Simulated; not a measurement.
**Geometry relaxation of CH5BN2 (charge +1)**

The run: geometry relaxation of CH5BN2, charge +1, multiplicity 2. Method and program: HF/3-21G, UHF.

The geometry was optimised with HF/3-21G. Figures and captions count atoms from 1; the log counts them from 0 in places.

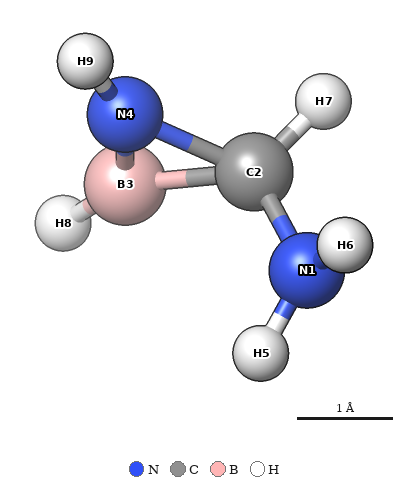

The starting structure (ball-and-stick view, seen at a tilt; atoms are numbered from 1 in the order of the input).

**Key numbers**

| quantity | value |
| --- | --- |
| outcome | converged |
| total energy | −173.101183 hartree |
| basis functions | 46 |
| largest force | 0.007 eV/Å |
| ⟨S²⟩ | 0.766 |
| SCF solution under orbital rotations | stable |
| hardware | 1 thread of AMD EPYC (Zen 5), 16 GiB of memory available, shared host |
| wall time | 4.8 s |
| peak memory | 0.13 GiB |

**Input file**
```yaml
basis:
  gaussian:
    orbitals: 3-21G.json
crystal:
  periodic: [false, false, false]
  atoms:
    - {symbol: "N", position_ang: [-0.029991, 1.057401, -0.971896]}
    - {symbol: C, position_ang: [-0.427170, -0.138990, -0.313112]}
    - {symbol: B, position_ang: [0.582710, -1.198193, 0.286178]}
    - {symbol: N, position_ang: [-0.072861, -0.377364, 1.150674]}
    - {symbol: H, position_ang: [0.950195, 1.216455, -1.086963]}
    - {symbol: H, position_ang: [-0.552669, 1.887057, -0.767285]}
    - {symbol: H, position_ang: [-1.439080, -0.417010, -0.548118]}
    - {symbol: H, position_ang: [1.377332, -2.057783, 0.185098]}
    - {symbol: H, position_ang: [-0.299967, -0.017773, 2.048124]}
total_charge: 1
magnetization:
  spin_polarized: true
  initial_magnetization: 1
hamiltonian:
  xc: hf
relax: {}
```

Command:
```bash
dft run run.yaml --threads 1 --pin off --max-ram 3480MiB --events-out events.jsonl --progress --plain --runs-dir runs
```

**Log**
```
The last accepted step is kept in runs//last_step.txt (removed where the run ends without a failure and the disk answers)
Functional definition: HF
  name "HF"
  exchange = exact_x
  correlation = 0
663 factors; integrals over basis functions are off by at most 4.8e-4 eV
mean field evaluation 1: about -4704.4687 eV, gradient 2.7e1 eV
mean field evaluation 2: about -4704.6540 eV, gradient 2.8e1 eV
mean field evaluation 4: about -4708.2472 eV, gradient 2.9e0 eV
mean field evaluation 8: about -4708.5616 eV, gradient 2.2e0 eV
mean field evaluation 16: about -4709.2577 eV, gradient 1.4e-3 eV
mean field evaluation 32: about -4708.1455 eV, gradient 1.2e-1 eV
mean field evaluation 64: about -4708.5601 eV, gradient 2.3e0 eV
mean field -4709.25768724 eV, -173.0620279566 hartree, gradient 2.8e-5 eV, S^2 0.773511; 1 other end points of the search recorded, 0 dependent functions left out
the calculation of the forces begins
reference -4709.25768724 eV, -173.0620279566 hartree; 15, 14 occupied and 31, 32 virtual orbitals, 663 factors
relax step   1: F+E_penalty+E_count = -4709.25768724 eV  Δ(F+E_penalty+E_count) = +0.000e0 eV  max|allowed force component| = 2.084e0 eV/Å  Δτ_max = 0.0000 Å  (115 SCF iters, accepted)
these checks for a lower state are left out or cut short: starts, cluster_reference, orbital_swaps, neighbouring_geometries, increment
663 factors; integrals over basis functions are off by at most 4.8e-4 eV
mean field -4709.63550928 eV, -173.0759126605 hartree, gradient 1.5e-5 eV, S^2 0.771112; 0 other end points of the search recorded, 0 dependent functions left out
[... from here on the field's lines of each further geometry are left out, up to the last ...]
relax step   2: F+E_penalty+E_count = -4709.63550928 eV  Δ(F+E_penalty+E_count) = -3.778e-1 eV  max|allowed force component| = 1.696e0 eV/Å  Δτ_max = 0.1945 Å  (46 SCF iters, accepted)
relax step   3: F+E_penalty+E_count = -4709.75201157 eV  Δ(F+E_penalty+E_count) = -1.165e-1 eV  max|allowed force component| = 1.258e0 eV/Å  Δτ_max = 0.1947 Å  (46 SCF iters, accepted)
relax step   4: F+E_penalty+E_count = -4709.94811847 eV  Δ(F+E_penalty+E_count) = -1.961e-1 eV  max|allowed force component| = 9.513e-1 eV/Å  Δτ_max = 0.2000 Å  (49 SCF iters, accepted)
relax step   5: F+E_penalty+E_count = -4710.11329614 eV  Δ(F+E_penalty+E_count) = -1.652e-1 eV  max|allowed force component| = 1.061e0 eV/Å  Δτ_max = 0.2000 Å  (48 SCF iters, accepted)
relax step   6: F+E_penalty+E_count = -4710.22911922 eV  Δ(F+E_penalty+E_count) = -1.158e-1 eV  max|allowed force component| = 1.510e0 eV/Å  Δτ_max = 0.2000 Å  (52 SCF iters, accepted)
relax step   7: F+E_penalty+E_count = -4710.27214810 eV  Δ(F+E_penalty+E_count) = -4.303e-2 eV  max|allowed force component| = 7.981e-1 eV/Å  Δτ_max = 0.1200 Å  (47 SCF iters, accepted)
relax step   8: F+E_penalty+E_count = -4710.27081438 eV  Δ(F+E_penalty+E_count) = +1.334e-3 eV  max|allowed force component| = 8.222e-1 eV/Å  Δτ_max = 0.0893 Å  (48 SCF iters, rejected (line search))
relax step   9: F+E_penalty+E_count = -4710.31180424 eV  Δ(F+E_penalty+E_count) = -3.966e-2 eV  max|allowed force component| = 3.192e-1 eV/Å  Δτ_max = 0.0433 Å  (45 SCF iters, accepted)
relax step  10: F+E_penalty+E_count = -4710.31879348 eV  Δ(F+E_penalty+E_count) = -6.989e-3 eV  max|allowed force component| = 2.135e-1 eV/Å  Δτ_max = 0.0999 Å  (52 SCF iters, accepted)
relax step  11: F+E_penalty+E_count = -4710.32239668 eV  Δ(F+E_penalty+E_count) = -3.603e-3 eV  max|allowed force component| = 1.563e-1 eV/Å  Δτ_max = 0.0393 Å  (45 SCF iters, accepted)
relax step  12: F+E_penalty+E_count = -4710.32310492 eV  Δ(F+E_penalty+E_count) = -7.082e-4 eV  max|allowed force component| = 1.468e-2 eV/Å  Δτ_max = 0.0082 Å  (49 SCF iters, accepted)
the calculation of the forces begins
reference -4710.32314117 eV, -173.1011826662 hartree; 15, 14 occupied and 31, 32 virtual orbitals, 663 factors
relax step  13: F+E_penalty+E_count = -4710.32314117 eV  Δ(F+E_penalty+E_count) = -3.624e-5 eV  max|allowed force component| = 5.498e-3 eV/Å  Δτ_max = 0.0038 Å  (46 SCF iters, accepted)
663 factors; integrals over basis functions are off by at most 7.0e-4 eV
mean field evaluation 192: about -4710.3231 eV, gradient 9.2e-3 eV
```

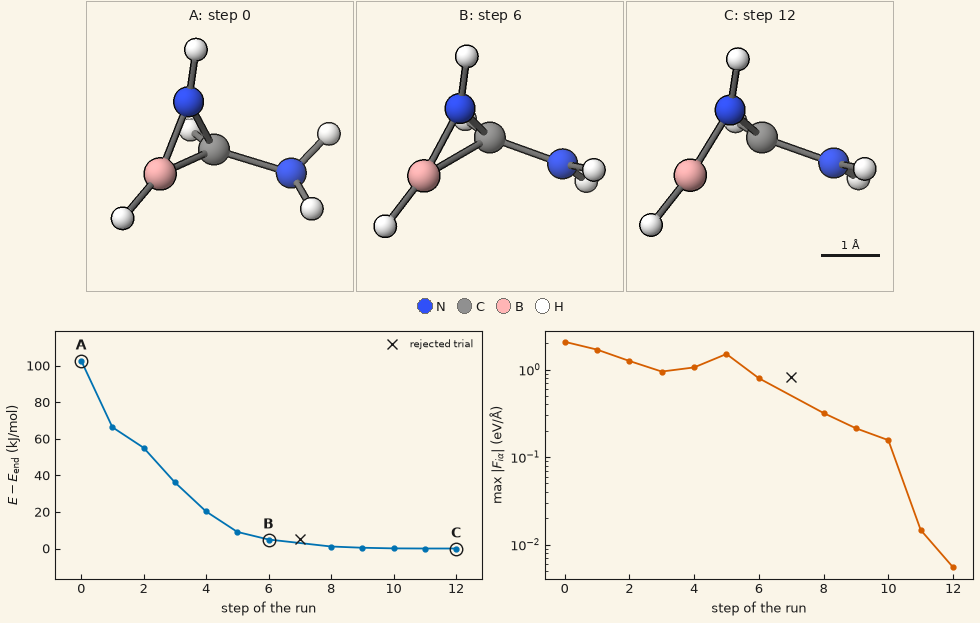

Frames of the relaxation (ball-and-stick view, seen at a tilt) above the curves, on which the letters mark them (the first geometry is step 0 here and step 1 in the log).

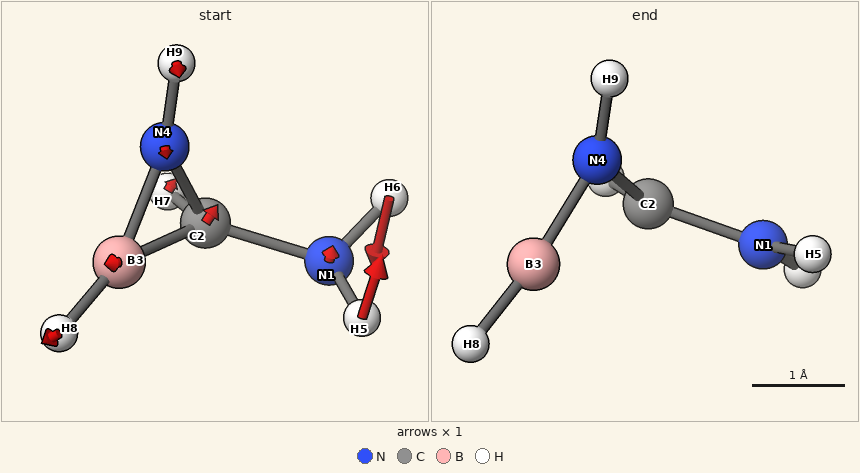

Before (left) and after (right) the relaxation, at one scale (ball-and-stick view, seen at a tilt). The red arrows give the displacements, at true length. Over 12 geometry steps the energy falls by 102.8 kJ/mol. Largest force component: 2.1 eV/Å at the start, 0.0055 eV/Å at the end. The line search rejected the trial step at point 7 (counted from 0) and went back. H6 moves most after the best rigid fit: 0.93 Å. By element the largest moves are H 0.93 Å, C 0.25 Å, B 0.21 Å, N 0.21 Å. Among the contacts that change: C2–B3 1.581 → 1.951 Å, N1–C2 1.422 → 1.335 Å, C2–N4 1.525 → 1.451 Å, B3–N4 1.360 → 1.341 Å. Among the angles that change: C2–N4–B3 66.2° → 88.6°, N4–B3–H8 145.3° → 165.5°, B3–N4–H9 154.5° → 142.8°. (Atoms are counted from 1 in the order of the input.)

```
mean field -4710.32314117 eV, -173.1011826662 hartree, gradient 6.3e-5 eV, S^2 0.765815; 1 other end points of the search recorded, 0 dependent functions left out
the calculation of the forces begins
reference -4710.32314117 eV, -173.1011826662 hartree; 15, 14 occupied and 31, 32 virtual orbitals, 663 factors
Total energy: -4710.32314117 eV, -173.1011826662 hartree
Atom 0 at    -0.055267     1.148082    -0.781403 Å, force    -0.004898    -0.004376    -0.002892 eV/Å
Atom 1 at    -0.542701     0.060941    -0.178205 Å, force     0.001084     0.002923    -0.001930 eV/Å
Atom 2 at     0.653361    -1.383275     0.361005 Å, force     0.000176     0.003211     0.005126 eV/Å
Atom 3 at     0.068616    -0.396424     1.055395 Å, force     0.001792    -0.005498     0.002251 eV/Å
Atom 4 at     0.779079     1.606711    -0.461631 Å, force     0.004727     0.003077     0.002678 eV/Å
Atom 5 at    -0.505232     1.526174    -1.595479 Å, force    -0.001364     0.001223    -0.002562 eV/Å
Atom 6 at    -1.528917    -0.270405    -0.422748 Å, force    -0.000612    -0.000010    -0.000742 eV/Å
Atom 7 at     1.281266    -2.297802     0.019517 Å, force    -0.001668     0.000595    -0.001467 eV/Å
Atom 8 at    -0.061706    -0.040201     1.986249 Å, force     0.000763    -0.001145    -0.000461 eV/Å
Dipole moment:     0.087642     0.053082    -0.032393 e Å
```

**Trajectory as extended XYZ (Å, eV, eV/Å), 13 frames, from step=1 to step=13**
```
9
Properties=species:S:1:pos:R:3:forces:R:3 step=1 energy=-4709.25769
N    -0.0300    1.0574   -0.9719    0.6664   0.5759   2.0835
C    -0.4272   -0.1390   -0.3131   -1.5676  -1.9287   0.4114
B     0.5827   -1.1982    0.2862    0.6736  -0.7930   0.2986
N    -0.0729   -0.3774    1.1507    0.8292   0.4337  -1.0302
H     0.9502    1.2165   -1.0870    0.8022   0.1635  -0.6972
H    -0.5527    1.8871   -0.7673   -0.8113   0.7285  -0.8732
H    -1.4391   -0.4170   -0.5481    0.0371   0.3473  -0.1776
H     1.3773   -2.0578    0.1851   -0.2349   0.1778  -0.1329
H    -0.3000   -0.0178    2.0481   -0.3948   0.2951   0.1176
9
Properties=species:S:1:pos:R:3:forces:R:3 step=2 energy=-4709.63551
N     0.0105    1.0909   -0.8408   -0.9424   1.6962  -0.1047
C    -0.4238   -0.1800   -0.3013   -0.8649  -0.1527   0.7474
B     0.5814   -1.2632    0.2976    0.5446  -0.1068   0.4633
N    -0.0333   -0.3849    1.1415    0.5040  -0.1682  -0.7688
H     0.9852    1.2971   -1.0541   -0.0713  -0.0698   0.1666
H    -0.6679    1.9084   -0.9226    1.1050  -1.4703  -0.1495
H    -1.4480   -0.3949   -0.5481    0.1059   0.2757  -0.1139
H     1.3542   -2.1294    0.1824   -0.1326  -0.0252  -0.1301
H    -0.2698    0.0099    2.0281   -0.2485   0.0211  -0.1103
9
Properties=species:S:1:pos:R:3:forces:R:3 step=3 energy=-4709.75201
N     0.0136    1.1150   -0.7957   -1.2123   1.0382  -0.8824
C    -0.4368   -0.1608   -0.2633   -0.4322   0.4314   0.5573
B     0.5968   -1.2597    0.2915    0.3137  -0.1784   0.5028
N    -0.0053   -0.3926    1.1516    0.3948  -0.2511  -0.6456
H     0.9955    1.3290   -0.9656   -0.1202   0.0149   0.3515
H    -0.6906    1.8486   -1.1065    1.2266  -1.2575   0.3842
H    -1.4626   -0.3528   -0.5132    0.0638   0.1615  -0.0229
H     1.3367   -2.1480    0.1385   -0.0716   0.0337  -0.1389
H    -0.2589   -0.0248    2.0455   -0.1627   0.0073  -0.1060
9
Properties=species:S:1:pos:R:3:forces:R:3 step=4 energy=-4709.94812
N    -0.0102    1.1138   -0.8116   -0.1545  -0.2966   0.0997
C    -0.4636   -0.1280   -0.2272   -0.1963   0.9513  -0.2616
B     0.6239   -1.2743    0.3104    0.1961  -0.4158  -0.2990
N     0.0323   -0.4019    1.1400   -0.0764   0.3792   0.0129
H     0.9792    1.3701   -0.7851   -0.4388   0.1259   0.1380
H    -0.6658    1.7577   -1.2829    0.5863  -0.5996   0.1143
H    -1.4996   -0.2915   -0.4520    0.1007  -0.1444   0.1067
H     1.3362   -2.1658    0.0688   -0.0682   0.0798  -0.0141
H    -0.2439   -0.0262    2.0224    0.0511  -0.0799   0.1031
9
Properties=species:S:1:pos:R:3:forces:R:3 step=5 energy=-4710.11330
N    -0.0244    1.1115   -0.7918   -0.1153  -0.3210  -0.0578
C    -0.4930   -0.0744   -0.2065    0.2000   1.0607  -0.1167
B     0.6259   -1.2891    0.2933   -0.1141   0.0949   0.4774
N     0.0503   -0.4006    1.1326    0.1926  -0.2317  -0.7897
H     0.9278    1.4440   -0.6335   -0.4829   0.0028   0.0763
H    -0.6138    1.6463   -1.4407    0.4922  -0.4525   0.2669
H    -1.5191   -0.2654   -0.4294   -0.0949  -0.2000   0.0931
H     1.3191   -2.1895    0.0306   -0.0908   0.1034  -0.1185
H    -0.1843   -0.0291    2.0282    0.0131  -0.0566   0.1690
9
Properties=species:S:1:pos:R:3:forces:R:3 step=6 energy=-4710.22912
N    -0.0327    1.0991   -0.7941    0.3899   1.5101  -0.8927
C    -0.5430    0.0484   -0.1672   -0.1268  -0.9359   0.8018
B     0.6572   -1.3147    0.3096   -0.2599   0.0348   0.6491
N     0.0589   -0.4102    1.1135   -0.1689   0.1709  -1.3599
H     0.8672    1.5079   -0.5256   -0.7642  -0.2022  -0.2721
H    -0.5479    1.5235   -1.5842    0.7786  -0.4419   0.8832
H    -1.5565   -0.2107   -0.3990    0.1088  -0.1806   0.1572
H     1.3325   -2.2106   -0.0064   -0.0803   0.1210  -0.1029
H    -0.1471   -0.0789    2.0359    0.1228  -0.0762   0.1365
9
Properties=species:S:1:pos:R:3:forces:R:3 step=7 energy=-4710.27215
N    -0.0365    1.1232   -0.7790   -0.0388   0.0563  -0.2741
C    -0.5279    0.0223   -0.1553   -0.0901   0.5898  -0.5571
B     0.6256   -1.3234    0.3045    0.2630  -0.2327   0.2007
N     0.0745   -0.3907    1.0952   -0.0905   0.1254   0.1386
H     0.8154    1.5862   -0.4509   -0.6392  -0.2765  -0.3213
H    -0.4922    1.4757   -1.6300    0.4896  -0.2141   0.7981
H    -1.5334   -0.2689   -0.3820    0.0521   0.0215  -0.0203
H     1.2729   -2.2292   -0.0370   -0.0822   0.0788  -0.0284
H    -0.1098   -0.0413    2.0172    0.1361  -0.1484   0.0638
9
Properties=species:S:1:pos:R:3:forces:R:3 step=8 energy=-4710.27081 accepted=F
N    -0.0522    1.1337   -0.7989    0.3242   0.2611   0.0134
C    -0.5346    0.0567   -0.1541   -0.4751   0.5843  -0.8222
B     0.6453   -1.3269    0.3379    0.0573  -0.1013  -0.0483
N     0.0612   -0.3656    1.0715    0.6444  -0.7206   0.4804
H     0.8077    1.5789   -0.4899   -0.4358  -0.1140  -0.1776
H    -0.4995    1.5129   -1.6308    0.1880  -0.3209   0.4971
H    -1.5229   -0.2641   -0.3940   -0.1341  -0.0113  -0.0292
H     1.2718   -2.2448    0.0106    0.0581  -0.0395  -0.0430
H    -0.0883   -0.1271    2.0303   -0.2270   0.4621   0.1294
9
Properties=species:S:1:pos:R:3:forces:R:3 step=9 energy=-4710.31180
N    -0.0488    1.1299   -0.7871    0.0990  -0.0647   0.1110
C    -0.5452    0.0544   -0.1656   -0.0532  -0.0201   0.1663
B     0.6435   -1.3408    0.3277   -0.0411   0.0783   0.2482
N     0.0713   -0.3855    1.0829   -0.0103  -0.1604  -0.3192
H     0.7814    1.5882   -0.4584    0.0799   0.0823  -0.0217
H    -0.4715    1.4752   -1.6273   -0.0809   0.1035  -0.0911
H    -1.5442   -0.2479   -0.3996    0.0339  -0.0822   0.0382
H     1.2827   -2.2474   -0.0161   -0.0163   0.0103  -0.0385
H    -0.0808   -0.0722    2.0262   -0.0109   0.0528  -0.0933
9
Properties=species:S:1:pos:R:3:forces:R:3 step=10 energy=-4710.31879
N    -0.0595    1.1545   -0.7755   -0.1298  -0.1866  -0.0243
C    -0.5500    0.0631   -0.1763    0.2135   0.1542  -0.1421
B     0.6590   -1.3829    0.3640   -0.0499   0.0511   0.0635
N     0.0665   -0.3918    1.0525    0.0450  -0.2027  -0.0331
H     0.7996    1.5811   -0.4782   -0.0434   0.0631   0.0242
H    -0.5210    1.5464   -1.5777    0.0560  -0.0079   0.0255
H    -1.5276   -0.2794   -0.4355   -0.0576   0.0385   0.0538
H     1.2897   -2.3017    0.0266   -0.0500   0.0938   0.0290
H    -0.0682   -0.0354    1.9828    0.0161  -0.0035   0.0035
9
Properties=species:S:1:pos:R:3:forces:R:3 step=11 energy=-4710.32240
N    -0.0534    1.1447   -0.7851    0.0757   0.1563  -0.0046
C    -0.5426    0.0621   -0.1796   -0.1031  -0.0842   0.0121
B     0.6547   -1.3866    0.3617   -0.0184   0.0341   0.0096
N     0.0673   -0.3971    1.0520    0.0583  -0.0370   0.0211
H     0.7785    1.6073   -0.4580   -0.0680  -0.0429  -0.0588
H    -0.5069    1.5283   -1.5960    0.0346  -0.0276   0.0368
H    -1.5328   -0.2647   -0.4172    0.0328  -0.0050  -0.0268
H     1.2869   -2.2997    0.0222   -0.0167   0.0080   0.0060
H    -0.0631   -0.0405    1.9827    0.0049  -0.0015   0.0046
9
Properties=species:S:1:pos:R:3:forces:R:3 step=12 energy=-4710.32311
N    -0.0552    1.1477   -0.7818    0.0112   0.0021   0.0084
C    -0.5431    0.0617   -0.1767   -0.0024  -0.0078  -0.0125
B     0.6525   -1.3822    0.3598    0.0061   0.0079   0.0104
N     0.0692   -0.3962    1.0567   -0.0147   0.0019  -0.0102
H     0.7789    1.6071   -0.4615   -0.0071  -0.0024  -0.0035
H    -0.5035    1.5239   -1.5979   -0.0023  -0.0022   0.0060
H    -1.5292   -0.2702   -0.4221    0.0076   0.0038   0.0079
H     1.2811   -2.2960    0.0180   -0.0024  -0.0034  -0.0034
H    -0.0623   -0.0421    1.9882    0.0042   0.0001  -0.0031
9
Properties=species:S:1:pos:R:3:forces:R:3 step=13 energy=-4710.32314
N    -0.0553    1.1481   -0.7814   -0.0049  -0.0044  -0.0029
C    -0.5427    0.0609   -0.1782    0.0011   0.0029  -0.0019
B     0.6534   -1.3833    0.3610    0.0002   0.0032   0.0051
N     0.0686   -0.3964    1.0554    0.0018  -0.0055   0.0023
H     0.7791    1.6067   -0.4616    0.0047   0.0031   0.0027
H    -0.5052    1.5262   -1.5955   -0.0014   0.0012  -0.0026
H    -1.5289   -0.2704   -0.4227   -0.0006   0.0000  -0.0007
H     1.2813   -2.2978    0.0195   -0.0017   0.0006  -0.0015
H    -0.0617   -0.0402    1.9862    0.0008  -0.0011  -0.0005
```

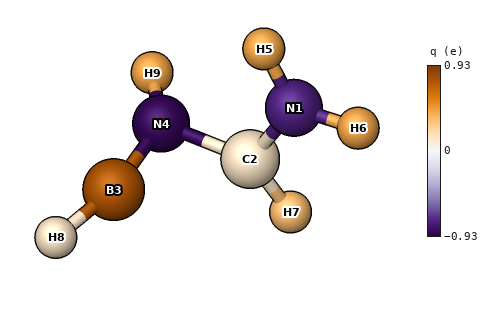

Mulliken charges, as the colour of each atom (ball-and-stick view, seen at a tilt; atoms are numbered from 1 in the order of the input; Mulliken charges depend strongly on the basis). By element: N −0.88 to −0.76, C +0.13, B +0.75 and H +0.14 to +0.43 e.
